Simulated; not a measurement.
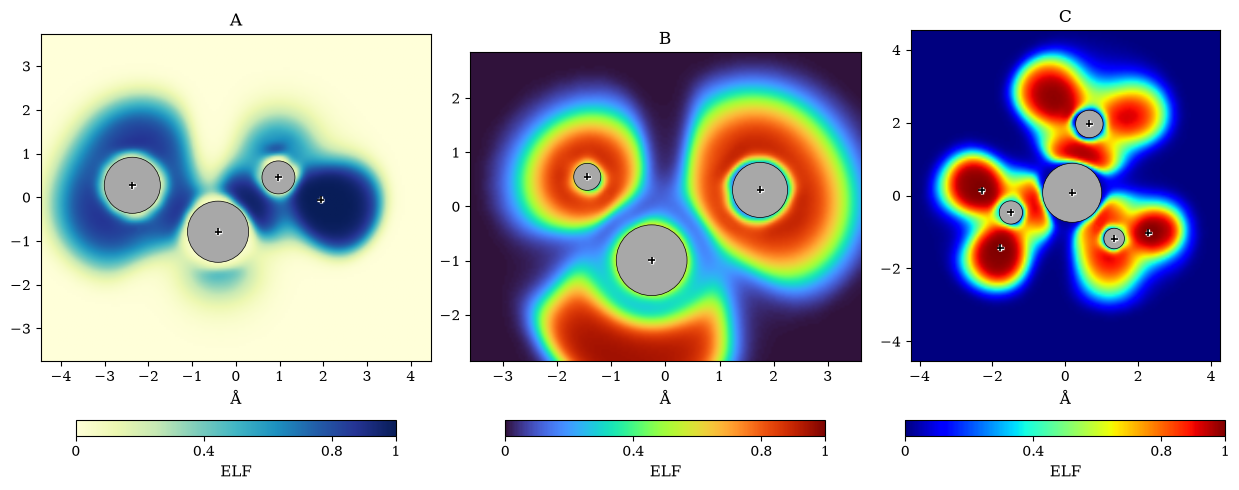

The electron localisation function of 3 systems, each on a plane through atoms (crosses mark nuclei in the plane; grey discs cover the cores).

The calculation used an electronic-structure code, RKS PBE0-D4/def2-TZVPP.

System 1: CH6AlNO···CH4, the plane of atoms Al1, N6 and H15. The product side of a reaction path; geometry: PBE0-D4/def2-TZVP.

```xyz
15

Al   -1.0644    0.1792   -0.3055
C     1.8339    0.1858    1.2520
C    -0.1037   -0.3151   -1.9252
O    -1.3218    1.7934    0.1761
H     1.1269   -0.6078    1.4999
N    -1.8145   -1.0328    0.7378
H     2.5869    0.2469    2.0375
H     1.3092    1.1406    1.1902
H     2.3192   -0.0344    0.3013
H     0.2876   -1.3345   -1.8659
H     0.7394    0.3535   -2.1197
H    -0.7573   -0.2707   -2.8021
H    -1.0019    2.5442   -0.3188
H    -2.3584   -0.8218    1.5582
H    -1.7811   -2.0264    0.5840
```

System 2: ClFSn···HCl, the plane of atoms Cl3, Sn1 and F5. A transition-state structure; geometry: PBE0-D4/def2-TZVP; core potentials replace the inner electrons of Sn.

```xyz
5

Sn    0.4023    1.3559   -0.6164
Cl    1.2242   -1.5035    0.0709
Cl   -1.6475    0.3204   -1.2617
H     0.0190   -1.5035    0.5206
F     0.0020    1.3306    1.2866
```

System 3: CH5BrSi···H2, the plane of atoms Si1, C5 and H8. The reactant side of a reaction path; geometry: PBE0-D4/def2-TZVP.

```xyz
10

Si   -0.8827   -0.6555   -0.1899
Br    0.3794   -1.6222   -1.7546
H    -1.9205   -1.6423    0.1949
H    -1.5256    0.5225   -0.8200
C     0.1791   -0.1728    1.2557
H     1.3072    1.5446   -1.8077
H     1.2832    2.2418   -1.5407
H    -0.4355    0.2997    2.0271
H     0.6641   -1.0498    1.6884
H     0.9513    0.5340    0.9468
```

Question: Which map belongs to which system?

Answer: Panel A is system 3, CH5BrSi···H2: the plane holds Si, Br, C and H. C–Si (1.86 Å): the ELF peaks at about 0.95 between the atoms: a covalent bond. Panel B is system 2, ClFSn···HCl: the plane holds Sn, Cl and F. Sn–F (1.94 Å): the ELF peaks at about 0.85 in the valence shell of F, 0.5 Å from its nucleus, and drops to about 0.15 between the two atoms. Panel C is system 1, CH6AlNO···CH4: the plane holds Al, C, O, N and H. Al–O (1.70 Å): the ELF peaks at about 0.90 in the valence shell of O, 0.6 Å from its nucleus, and is about 0.40 at the midpoint.

Time and hardware: 3 timed runs behind this (PBE0-D4/def2-TZVPP; inputs of 5 to 15 atoms) took 1.5 to 2.3 s of wall time each, on 4 to 8 threads of Arm Neoverse V2 or virtual AMD Turin. Launch command of the longest: `dft run in.yaml --threads 4 --pin off --events-out ev --progress --plain --max-ram 9574MiB`. The hosts were shared with other jobs. The program was a development build.
